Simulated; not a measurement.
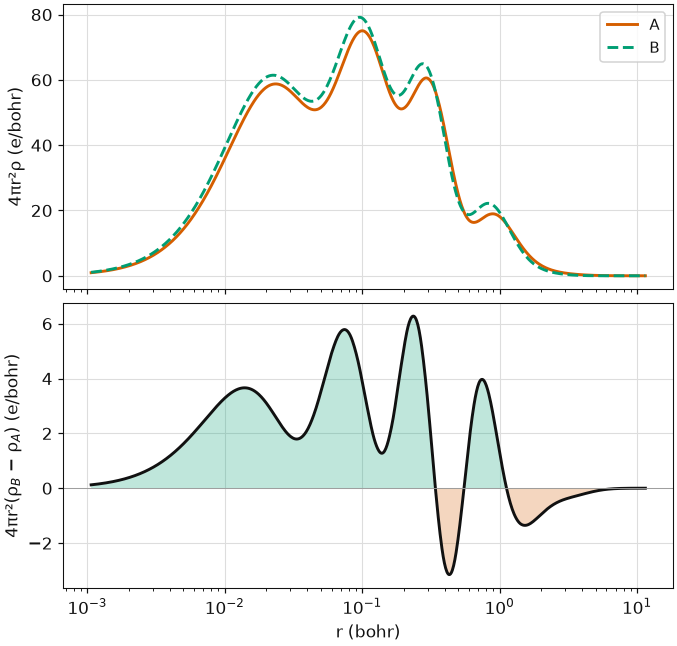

Two nuclei with the same 47 electrons, [Kr] 4d10 5s1 (high spin), were computed: Ag; In²⁺. Method: non-relativistic Kohn-Sham, r2SCAN, spin-polarised, spherical densities, point nucleus; computed with the in-house radial solver.

The plot shows both radial densities and the radial density of run B less that of run A; on the logarithmic r axis, areas aren't charges.

**Which run is A and which is B? Where does the charge move?**

A is Ag; B is In²⁺. B holds 2.6 electrons more than A where the difference is positive (most at r = 0.24 bohr) and 2.6 electrons fewer where it is negative (most at r = 0.43 bohr), with no net change. The larger nuclear charge draws every shell in.

Timing: of two timed runs behind this, the shorter took 0.31 s of wall time and the longer 0.37 s, on one thread (processor not recorded).
